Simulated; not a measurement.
# Si2B: structure types compared, part 3 of 4

Which of 2 starting structures gives the lowest energy for Si2B? Each is relaxed alike.

DFT PBE, scalar-relativistic, plane waves, PAW.

### Step 8. Rough relaxation on the coarse mesh (candidate B)

Contents of input.yaml:

```yaml
crystal:
  lattice:
    - [4.144433255, 0.0, 0.0]
    - [0.0, 5.0582488041, 0.0]
    - [0.0, 0.0, 3.1576989548]
  atoms:
    - { symbol: Si, position: [0.2004, 0.3787, 0.0] }
    - { symbol: Si, position: [0.7996, 0.6213, 0.0] }
    - { symbol: Si, position: [0.7004, 0.1213, 0.5] }
    - { symbol: Si, position: [0.2996, 0.8787, 0.5] }
    - { symbol: B, position: [0.0, 0.0, 0.0] }
    - { symbol: B, position: [0.5, 0.5, 0.5] }
basis:
  ecutwfc: 420
kpoints:
  mp_grid: { grid: [4, 4, 6] }
hamiltonian:
  xc: pbe
scf:
  occupations: { method: gaussian, width: 0.1 }
  lower_state_search: "off"
output:
  forces: true
  stress: true
  eigenvalues: true
relax:
  adjacent_minimum: "off"
  f_tol: 0.04
  max_steps: 70
  cell: { stress_tol: 0.4 }
```

Launch:

```bash
$ dft run input.yaml --threads 1 --pin off --max-ram 2560MiB --backend cpu --events-out ev --progress --plain --runs-dir out
```

Standard output:

```text
Warning: RAYON_NUM_THREADS=1 ignored (pool sized by the plan → 1); use --threads N
Engine: dft, aarch64-unknown-linux-gnu
Pseudopotentials: kind: paw
Pseudopotential: Si, paw, valence charge 4, recommended cutoff 420 eV (normal), Si.paw
Pseudopotential: B, paw, valence charge 3, recommended cutoff 420 eV (normal), B.paw
Functional definition: PBE
  parameter kappa = 0.804
  parameter beta = 0.06672455060314922
  exchange = pbe_x(kappa = kappa, mu = beta*pi^2/3)
  correlation = pbe_c(beta = beta)
Crystal: 6 atoms, lattice volume = 66.197 Å³
Basis set: ecut = 420 eV, 1275 PW (Γ), exchange–correlation on 60×72×48 points (8 copies of the dense FFT grid, shifted against one another)
Bands: 17, of which v1, the nominal top of the filled ones, is band 11 counted from 1 (10 counted from 0)
Symmetry: 8 space group operations
Space group: Pnnm (ITA 58), of the structure as read, at distance tolerance 4.0e-5 Å
k-points: 36 of 96
Non-local potential: Si, projectors of the file, l = 0: 2, l = 1: 2, l = 2: 2
Non-local potential: B, projectors of the file, l = 0: 2, l = 1: 2, l = 2: 1
PAW form: soft (Blöchl's): semilocal exchange-correlation on the pseudo side does not see the compensation charge
PAW one-centre angular grid: Si, 110 points (default); XC on 64 Gauss nodes
PAW one-centre angular grid: B, 110 points (default); XC on 64 Gauss nodes
Initial density: superposition of atomic densities (neutral atoms: chi_scale 0, normalization atom), corrected by the library's trained network
Initial wavefunctions: pseudopotential atomic-orbital guess
Functional: x = pbe(κ = 0.804, μ = 0.2195149727645171), c = pbe(β = 0.06672455060314922)
SCF iter   1: F=—  HF=-2851.234901 eV  |F-HF|=—  |Δ(HF+E_count)|=         —  Δρ=5.46e-3  dr2=2.49e-2  ethr=1.77e-3  ⟨swp⟩=6.0  Hψ=3760  notcnv=0  defer=1
preconditioner: auto → Kerker (q_TF=auto, 2.271 Å⁻¹)  [metal: Δε(μ)=0.033 eV  Ē_g=9.470 eV  σ=0.100 eV  W_gap=0.18  n_scr=10 (ndim 8)  ℏωp=21.4 eV  f_vac=0.000  D(μ)=1.75/eV (n_scr^D=10)]
SCF iter   2: F=—  HF=-2851.230188 eV  |F-HF|=—  |Δ(HF+E_count)|=   4.71e-3  Δρ=3.13e-3  dr2=7.90e-3  ethr=1.13e-4  ⟨swp⟩=1.0  Hψ=901  notcnv=0  defer=2
SCF iter   3: F=—  HF=-2851.227913 eV  |F-HF|=—  |Δ(HF+E_count)|=   2.27e-3  Δρ=3.75e-4  dr2=8.53e-5  ethr=3.59e-5  ⟨swp⟩=2.7  Hψ=946  notcnv=0  defer=2
SCF iter   4: F=—  HF=-2851.227925 eV  |F-HF|=—  |Δ(HF+E_count)|=   1.21e-5  Δρ=7.96e-5  dr2=3.71e-6  ethr=3.88e-7  ⟨swp⟩=2.1  Hψ=938  notcnv=0  defer=2
iter 5 did not close the SCF: its close was put off for the readings that it lacked (scf_convergence_deferred on its scf_iter line)
SCF iter   5: F=-2851.227926 eV  HF=-2851.227926 eV  |F-HF|=6.20e-9  |Δ(HF+E_count)|=   1.77e-7  Δρ=1.13e-5  dr2=8.56e-8  ethr=1.69e-8  ⟨swp⟩=1.9  Hψ=875  notcnv=0  defer=2
SCF iter   6: F=-2851.227926 eV  HF=-2851.227926 eV  |F-HF|=6.50e-11  |Δ(HF+E_count)|=   1.51e-8  Δρ=2.19e-6  dr2=2.78e-9  ethr=3.89e-10  ⟨swp⟩=5.9  Hψ=2986  notcnv=0
SCF 1 converged in 6 iterations: F = -2851.227926 eV  dr2 = 2.78e-9
relax step   1: F+E_penalty+E_count = -2851.22792560 eV  Δ(F+E_penalty+E_count) = +0.000e0 eV  max|allowed force component| = 3.295e0 eV/Å  Δτ_max = 0.0000 Å  P = +24.266 GPa  Ω = 66.197 Å³  (6 SCF iters, dr2 threshold 1.00e-7 eV, accepted)
Crystal: 6 atoms, lattice volume = 70.760 Å³
Basis set: ecut = 420 eV, 1385 PW (Γ), exchange–correlation on 60×72×48 points (8 copies of the dense FFT grid, shifted against one another)
Initial density: handed on by an earlier stage of this run
Initial wavefunctions: those handed on with the density
iter 1 solved again at ethr=4.07e-4 eV; its pass at ethr=3.10e-3 eV (dr2=8.96e-2 eV) is discarded
SCF iter   1: F=—  HF=-2852.486017 eV  |F-HF|=—  |Δ(HF+E_count)|=         —  Δρ=1.19e-2  dr2=8.84e-2  ethr=4.07e-4  ⟨swp⟩=1.0  Hψ=4317  notcnv=0
preconditioner: auto → none  [insulator: Δε(μ)=0.105 eV  Ē_g=9.114 eV  σ=0.100 eV  W_gap=0.54  n_scr=10 (ndim 8)  ℏωp=20.7 eV  f_vac=0.000  D(μ)=1.10/eV (n_scr^D=4)  ε∞_Penn≈6.2]
SCF iter   2: F=—  HF=-2852.455918 eV  |F-HF|=—  |Δ(HF+E_count)|=   3.01e-2  Δρ=4.50e-3  dr2=9.20e-3  ethr=4.02e-4  ⟨swp⟩=2.2  Hψ=939  notcnv=0
SCF iter   3: F=—  HF=-2852.453275 eV  |F-HF|=—  |Δ(HF+E_count)|=   2.64e-3  Δρ=8.18e-4  dr2=2.30e-4  ethr=4.18e-5  ⟨swp⟩=2.2  Hψ=970  notcnv=0
SCF iter   4: F=—  HF=-2852.453282 eV  |F-HF|=—  |Δ(HF+E_count)|=   7.34e-6  Δρ=7.58e-5  dr2=4.58e-6  ethr=1.05e-6  ⟨swp⟩=2.0  Hψ=963  notcnv=0
SCF iter   5: F=—  HF=-2852.453282 eV  |F-HF|=—  |Δ(HF+E_count)|=   2.53e-7  Δρ=3.33e-5  dr2=1.02e-6  ethr=2.73e-9  ⟨swp⟩=7.2  Hψ=3511  notcnv=0
SCF iter   6: F=-2852.453282 eV  HF=-2852.453282 eV  |F-HF|=1.12e-9  |Δ(HF+E_count)|=   2.28e-7  Δρ=8.18e-6  dr2=3.07e-8  ethr=2.73e-9  ⟨swp⟩=4.1  Hψ=2009  notcnv=0
SCF 2 converged in 6 iterations: F = -2852.453282 eV  dr2 = 3.07e-8
relax step   2: F+E_penalty+E_count = -2852.45328159 eV  Δ(F+E_penalty+E_count) = -1.225e0 eV  max|allowed force component| = 4.735e-1 eV/Å  Δτ_max = 0.0733 Å  P = +6.689 GPa  Ω = 70.760 Å³  energy of the carried Pulay correction = -2.683e-3 eV  (6 SCF iters, dr2 threshold 6.00e-7 eV, accepted)
Crystal: 6 atoms, lattice volume = 72.965 Å³
Basis set: ecut = 420 eV, 1433 PW (Γ), exchange–correlation on 60×72×48 points (8 copies of the dense FFT grid, shifted against one another)
iter 1 solved again at ethr=6.83e-5 eV; its pass at ethr=3.10e-3 eV (dr2=1.50e-2 eV) is discarded
SCF iter   1: F=—  HF=-2852.544230 eV  |F-HF|=—  |Δ(HF+E_count)|=         —  Δρ=4.04e-3  dr2=1.53e-2  ethr=6.83e-5  ⟨swp⟩=1.1  Hψ=4009  notcnv=0
preconditioner: auto → none  [insulator: Δε(μ)=0.202 eV  Ē_g=8.949 eV  σ=0.100 eV  W_gap=0.52  n_scr=10 (ndim 8)  ℏωp=20.4 eV  f_vac=0.000  D(μ)=1.51/eV (n_scr^D=8)  ε∞_Penn≈6.2]
SCF iter   2: F=—  HF=-2852.539019 eV  |F-HF|=—  |Δ(HF+E_count)|=   5.21e-3  Δρ=1.11e-3  dr2=9.31e-4  ethr=6.83e-5  ⟨swp⟩=2.3  Hψ=980  notcnv=0
SCF iter   3: F=—  HF=-2852.538697 eV  |F-HF|=—  |Δ(HF+E_count)|=   3.22e-4  Δρ=4.15e-4  dr2=1.02e-4  ethr=4.23e-6  ⟨swp⟩=2.8  Hψ=1051  notcnv=0
SCF iter   4: F=—  HF=-2852.538688 eV  |F-HF|=—  |Δ(HF+E_count)|=   8.82e-6  Δρ=1.04e-4  dr2=4.07e-6  ethr=4.62e-7  ⟨swp⟩=2.4  Hψ=1043  notcnv=0
SCF iter   5: F=-2852.538687 eV  HF=-2852.538687 eV  |F-HF|=1.35e-8  |Δ(HF+E_count)|=   7.82e-7  Δρ=9.63e-6  dr2=3.24e-8  ethr=2.73e-9  ⟨swp⟩=6.3  Hψ=3335  notcnv=0
SCF 3 converged in 5 iterations: F = -2852.538687 eV  dr2 = 3.24e-8
relax step   3: F+E_penalty+E_count = -2852.53868740 eV  Δ(F+E_penalty+E_count) = -8.541e-2 eV  max|allowed force component| = 2.088e-1 eV/Å  Δτ_max = 0.0155 Å  P = +1.868 GPa  Ω = 72.965 Å³  energy of the carried Pulay correction = -3.917e-3 eV  (5 SCF iters, dr2 threshold 6.00e-7 eV, accepted)
Crystal: 6 atoms, lattice volume = 74.049 Å³
Basis set: ecut = 420 eV, 1461 PW (Γ), exchange–correlation on 60×72×48 points (8 copies of the dense FFT grid, shifted against one another)
iter 1 solved again at ethr=1.53e-5 eV; its pass at ethr=3.10e-3 eV (dr2=3.36e-3 eV) is discarded
SCF iter   1: F=—  HF=-2852.550713 eV  |F-HF|=—  |Δ(HF+E_count)|=         —  Δρ=2.05e-3  dr2=3.59e-3  ethr=1.53e-5  ⟨swp⟩=2.6  Hψ=3826  notcnv=0
preconditioner: auto → none  [insulator: Δε(μ)=0.157 eV  Ē_g=8.875 eV  σ=0.100 eV  W_gap=0.53  n_scr=10 (ndim 8)  ℏωp=20.2 eV  f_vac=0.000  D(μ)=1.65/eV (n_scr^D=10)  ε∞_Penn≈6.2]
SCF iter   2: F=—  HF=-2852.549653 eV  |F-HF|=—  |Δ(HF+E_count)|=   1.06e-3  Δρ=6.92e-4  dr2=2.82e-4  ethr=1.53e-5  ⟨swp⟩=2.2  Hψ=969  notcnv=0
SCF iter   3: F=—  HF=-2852.549595 eV  |F-HF|=—  |Δ(HF+E_count)|=   5.76e-5  Δρ=2.89e-4  dr2=4.08e-5  ethr=1.28e-6  ⟨swp⟩=2.9  Hψ=1024  notcnv=0
SCF iter   4: F=—  HF=-2852.549589 eV  |F-HF|=—  |Δ(HF+E_count)|=   6.14e-6  Δρ=5.40e-5  dr2=1.12e-6  ethr=1.85e-7  ⟨swp⟩=2.1  Hψ=1016  notcnv=0
SCF iter   5: F=-2852.549589 eV  HF=-2852.549589 eV  |F-HF|=4.70e-9  |Δ(HF+E_count)|=   8.24e-8  Δρ=5.08e-6  dr2=7.93e-9  ethr=2.73e-9  ⟨swp⟩=5.5  Hψ=2981  notcnv=0
SCF 4 converged in 5 iterations: F = -2852.549589 eV  dr2 = 7.93e-9
relax step   4: F+E_penalty+E_count = -2852.54958909 eV  Δ(F+E_penalty+E_count) = -1.090e-2 eV  max|allowed force component| = 5.130e-2 eV/Å  Δτ_max = 0.0117 Å  P = -0.237 GPa  Ω = 74.049 Å³  energy of the carried Pulay correction = -4.509e-3 eV  (5 SCF iters, dr2 threshold 6.00e-7 eV, accepted)
Crystal: 6 atoms, lattice volume = 73.730 Å³
Basis set: ecut = 420 eV, 1453 PW (Γ), exchange–correlation on 60×72×48 points (8 copies of the dense FFT grid, shifted against one another)
iter 1 solved again at ethr=4.74e-6 eV; its pass at ethr=3.10e-3 eV (dr2=1.04e-3 eV) is discarded
SCF iter   1: F=—  HF=-2852.552271 eV  |F-HF|=—  |Δ(HF+E_count)|=         —  Δρ=9.87e-4  dr2=1.14e-3  ethr=4.74e-6  ⟨swp⟩=2.7  Hψ=3775  notcnv=0
preconditioner: auto → Kerker (q_TF=auto, 2.230 Å⁻¹)  [metal: Δε(μ)=0.033 eV  Ē_g=8.899 eV  σ=0.100 eV  W_gap=0.18  n_scr=10 (ndim 8)  ℏωp=20.3 eV  f_vac=0.000  D(μ)=1.52/eV (n_scr^D=8)]
SCF iter   2: F=—  HF=-2852.551987 eV  |F-HF|=—  |Δ(HF+E_count)|=   2.85e-4  Δρ=4.69e-4  dr2=2.47e-4  ethr=4.74e-6  ⟨swp⟩=2.1  Hψ=926  notcnv=0
SCF iter   3: F=—  HF=-2852.551920 eV  |F-HF|=—  |Δ(HF+E_count)|=   6.71e-5  Δρ=6.59e-5  dr2=3.39e-6  ethr=1.12e-6  ⟨swp⟩=2.8  Hψ=1039  notcnv=0
SCF iter   4: F=-2852.551919 eV  HF=-2852.551919 eV  |F-HF|=4.62e-9  |Δ(HF+E_count)|=   8.10e-7  Δρ=8.03e-6  dr2=3.63e-8  ethr=2.73e-9  ⟨swp⟩=6.3  Hψ=3271  notcnv=0
SCF 5 converged in 4 iterations: F = -2852.551919 eV  dr2 = 3.63e-8
relax step   5: F+E_penalty+E_count = -2852.55191871 eV  Δ(F+E_penalty+E_count) = -2.330e-3 eV  max|allowed force component| = 3.966e-2 eV/Å  Δτ_max = 0.0057 Å  P = +0.203 GPa  Ω = 73.730 Å³  energy of the carried Pulay correction = -4.335e-3 eV  (4 SCF iters, dr2 threshold 6.00e-7 eV, accepted)
Crystal: 6 atoms, lattice volume = 73.860 Å³
iter 1 solved again at ethr=6.79e-7 eV; its pass at ethr=3.10e-3 eV (dr2=1.49e-4 eV) is discarded
SCF iter   1: F=—  HF=-2852.552239 eV  |F-HF|=—  |Δ(HF+E_count)|=         —  Δρ=3.66e-4  dr2=1.57e-4  ethr=6.79e-7  ⟨swp⟩=2.2  Hψ=3575  notcnv=0
preconditioner: auto → Kerker (q_TF=auto, 2.230 Å⁻¹)  [metal: Δε(μ)=0.175 eV  Ē_g=8.891 eV  σ=0.100 eV  W_gap=0.50  n_scr=10 (ndim 8)  ℏωp=20.3 eV  f_vac=0.000  D(μ)=1.55/eV (n_scr^D=8)]
SCF iter   2: F=—  HF=-2852.552210 eV  |F-HF|=—  |Δ(HF+E_count)|=   2.90e-5  Δρ=1.65e-4  dr2=3.01e-5  ethr=6.79e-7  ⟨swp⟩=2.2  Hψ=946  notcnv=0
SCF iter   3: F=-2852.552201 eV  HF=-2852.552201 eV  |F-HF|=1.34e-7  |Δ(HF+E_count)|=   8.61e-6  Δρ=2.64e-5  dr2=4.11e-7  ethr=2.41e-9  ⟨swp⟩=4.8  Hψ=3585  notcnv=0
SCF 6 converged in 3 iterations: F = -2852.552201 eV  dr2 = 4.11e-7
relax step   6: F+E_penalty+E_count = -2852.55220108 eV  Δ(F+E_penalty+E_count) = -2.824e-4 eV  max|allowed force component| = 9.891e-3 eV/Å  Δτ_max = 0.0018 Å  P = +0.009 GPa  Ω = 73.860 Å³  energy of the carried Pulay correction = -4.407e-3 eV  (3 SCF iters, dr2 threshold 5.30e-7 eV, accepted)
Initial wavefunctions: pseudopotential atomic-orbital guess (no wavefunctions were taken with the density)
iter 1 solved again at ethr=7.40e-8 eV; its pass at ethr=3.10e-3 eV (dr2=1.63e-5 eV) is discarded
SCF iter   1: F=—  HF=-2852.560293 eV  |F-HF|=—  |Δ(HF+E_count)|=         —  Δρ=2.23e-4  dr2=4.24e-6  ethr=7.40e-8  ⟨swp⟩=3.0  Hψ=5362  notcnv=0
preconditioner: auto → Kerker (q_TF=auto, 2.230 Å⁻¹)  [metal: Δε(μ)=0.028 eV  Ē_g=8.887 eV  σ=0.100 eV  W_gap=0.15  n_scr=10 (ndim 8)  ℏωp=20.3 eV  f_vac=0.000  D(μ)=1.54/eV (n_scr^D=8)]
SCF iter   2: F=—  HF=-2852.560325 eV  |F-HF|=—  |Δ(HF+E_count)|=   3.18e-5  Δρ=1.20e-4  dr2=1.22e-6  ethr=1.93e-8  ⟨swp⟩=2.4  Hψ=1026  notcnv=0
SCF iter   3: F=—  HF=-2852.560334 eV  |F-HF|=—  |Δ(HF+E_count)|=   9.42e-6  Δρ=8.05e-6  dr2=1.66e-8  ethr=5.57e-9  ⟨swp⟩=2.0  Hψ=1010  notcnv=0
SCF iter   4: F=-2852.560334 eV  HF=-2852.560334 eV  |F-HF|=1.45e-10  |Δ(HF+E_count)|=   2.58e-8  Δρ=8.01e-7  dr2=2.81e-10  ethr=1.75e-11  ⟨swp⟩=5.3  Hψ=2651  notcnv=0
SCF 7 converged in 4 iterations: F = -2852.560334 eV  dr2 = 2.81e-10
relax step   7: F+E_penalty+E_count = -2852.56033437 eV  Δ(F+E_penalty+E_count) = -8.133e-3 eV  max|allowed force component| = 9.799e-3 eV/Å  Δτ_max = 0.0000 Å  P = +0.135 GPa  Ω = 73.860 Å³  stress off target by 1.96e-1 GPa  SCF on the basis re-selected at this cell (its energy is not comparable with the rows above)  (4 SCF iters)
basis re-selected at this cell: Δ(F+E_penalty+E_count) = -8.133e-3 eV, ΔP = +0.127 GPa vs the last step (what re-selecting the basis moved, of the pressure what is left beyond the Pulay correction that the steps carried, after the strain that the cell walked since its last selection, with what the two solves' SCF thresholds leave and, on support functions, any second-order correction that the steps lacked; it is no measure of the basis error at this ecutwfc). This SCF's stress stands 1.96e-1 GPa from its target on what of the cell is left free (relax.cell.stress_tol is 4.00e-1 GPa) and its largest allowed force component is 9.80e-3 eV/Å (relax.f_tol is 4.00e-2 eV/Å): within both
SCF converged after 4 iterations
Free energy (F): -2852.560334 eV
Harris-Foulkes:  -2852.560334 eV  (|F-HF|=1.45e-10)
Internal energy: -2852.552615 eV  (E = F + TS)
E sigma→0 (E₀):  -2852.556474 eV
Entropy (-TS):   -0.007720 eV (-1.287 meV/atom)
Fermi energy:    10.352326 eV
--- Per-component energies (eV) ---
  E_band       = 92.946408
  E_kinetic    = 262.712494
  E_local      = -55.822263  (includes V_loc(G=0)·N_el)
  E_nonlocal   = 124.533518
  E_hartree    = 21.393970
  E_xc         = -288.129235
  E_vxc        = -267.519110  (∫ρ·V_xc dr)
  E_paw        = -2206.657666  (= ΣΔE_a)
  E_vpaw       = -13.746223  (= ΣTr[D̂ρ^β])
  E_aug_tail   = 0.000021  (compensation charges beyond the density's cutoff)
  E_ewald      = -710.583454
  E_smearing   = -0.007720  (= −TS)
  E_closure    = 0.000000  (closes the sum)
  Σ components = -2852.560334   (vs F -2852.560334, Δ=0.00e0)
--- Forces (eV/Å), atoms counted from 1 ---
  atom   1  Si    -0.00979924    -0.00912409    -0.00000000
  atom   2  Si     0.00979924     0.00912409     0.00000000
  atom   3  Si    -0.00979924     0.00912409    -0.00000000
  atom   4  Si     0.00979924    -0.00912409     0.00000000
  atom   5  B      0.00000000     0.00000000     0.00000000
  atom   6  B     -0.00000000     0.00000000     0.00000000
  max |Σ_I F_I| component: 1.39e-17 eV/Å
--- Stress (GPa, compression-positive) ---
        0.196087       0.000000      -0.000000
        0.000000       0.059679       0.000000
       -0.000000       0.000000       0.150336
  P = ⅓ Tr σ = 0.1354 GPa (1.354 kbar)
--- Band table (eV; the first three rows and the last of 36) ---
  k-point 0: bands = ["-4.4108", "-0.0330", "0.8773", "2.5155", "3.1851", "6.4544", "6.5915", "7.0924", "7.3760", "8.5769", "9.5734", "11.4977", "13.6226", "13.8852", "14.5448", "14.9666", "15.9873"]
  k-point 1: bands = ["-4.0456", "0.2978", "1.2374", "2.8758", "3.1691", "5.0367", "6.6704", "6.7404", "7.4832", "7.7992", "9.3239", "11.1926", "12.1679", "13.3253", "13.8563", "14.8501", "15.6721"]
  k-point 2: bands = ["-2.9576", "1.1744", "1.3145", "2.2936", "3.8955", "4.9840", "5.1198", "6.0648", "7.1770", "7.5576", "9.6556", "9.7793", "10.4444", "11.2575", "12.8266", "13.2444", "13.3737"]
  k-point 35: bands = ["0.8819", "0.8819", "1.5743", "1.5743", "1.6606", "1.6606", "3.5739", "3.5739", "9.0330", "9.0330", "11.8434", "11.8434", "11.9191", "11.9191", "13.6158", "13.6158", "15.3320"]
--- Relaxed structure (6 steps of the walk, 6 accepted, 1 SCFs on fresh bases) ---
  F+E_penalty+E_count = -2852.56033437 eV   max|allowed force component| = 9.799e-3 eV/Å   (the final SCF, on the basis selected at the relaxed cell)
  cell:  # Å, volume = 73.8604 Å³
    - [4.412020894456398, -2.5650960635579615e-33, 4.9821538767026744e-33]
    - [-3.130679950084918e-33, 5.208984725688097, 8.669575246389004e-33]
    - [2.8939430221564102e-33, 5.412131698996849e-33, 3.2138147899720653]
  atoms:
    - { symbol: Si, position: [0.21845882137841469, 0.3652061700990024, 5.173035442560955e-34] }
    - { symbol: Si, position: [0.7815411786215853, 0.6347938299009975, -4.4328751202130735e-34] }
    - { symbol: Si, position: [0.7184588213784147, 0.1347938299009976, 0.5] }
    - { symbol: Si, position: [0.2815411786215853, 0.8652061700990025, 0.5] }
    - { symbol: B, position: [5.929700813339497e-19, -2.5721206238966246e-19, -7.311043586924461e-34] }
    - { symbol: B, position: [0.5, 0.5, 0.5] }
```

Run time: 22 s. Hardware: 1 thread of Arm Neoverse V1, shared host; peak memory 0.33 GiB.

Relaxation path:

| step | E - E(step 1) (eV/cell) | largest force component (eV/Å) | pressure (GPa) | volume (Å³) |
| --- | --- | --- | --- | --- |
| 1 | 0.0000 | 3.2952 | 24.27 | 66.20 |
| 2 | -1.2254 | 0.4735 | 6.69 | 70.76 |
| 3 | -1.3108 | 0.2088 | 1.87 | 72.96 |
| 4 | -1.3217 | 0.0513 | -0.24 | 74.05 |
| 5 | -1.3240 | 0.0397 | 0.20 | 73.73 |
| 6 | -1.3243 | 0.0099 | 0.01 | 73.86 |
| 7 | -1.3324 | 0.0098 | 0.14 | 73.86 |

Step 1 is the start. Step 7 repeats the geometry before it on a plane-wave basis chosen anew for that cell, so its energy need not be comparable with the rows above.

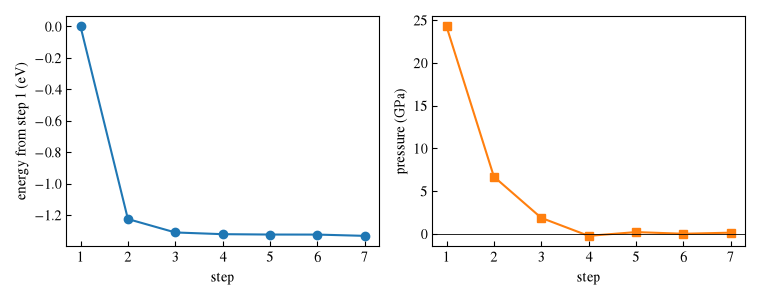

Energy and pressure along the relaxation.

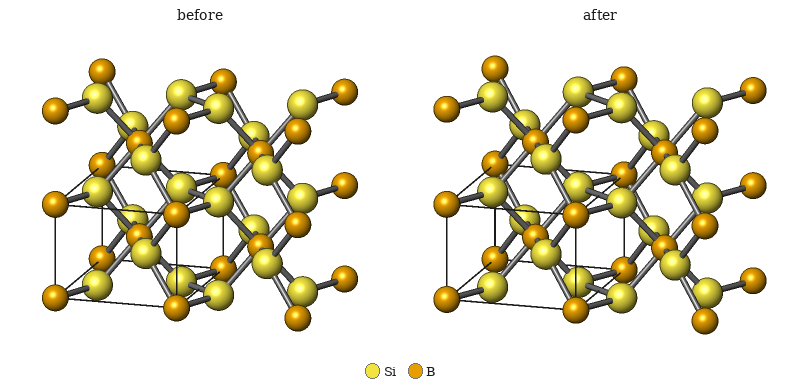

Before and after, at one scale.

|  | before | after | change |
| --- | --- | --- | --- |
| a (Å) | 4.144 | 4.412 | +6.5 % |
| b (Å) | 5.058 | 5.209 | +3.0 % |
| c (Å) | 3.158 | 3.214 | +1.8 % |
| volume (Å³/atom) | 11.03 | 12.31 | +11.6 % |
| shortest distance (Å) | 2.065 | 2.133 | +3.3 % |
| space group (0.01 Å) | Pnnm | Pnnm | same |

The run keeps the 8 symmetry operations of the start, so it could not have lowered the symmetry.

(Part 3 of 4 ends here.)
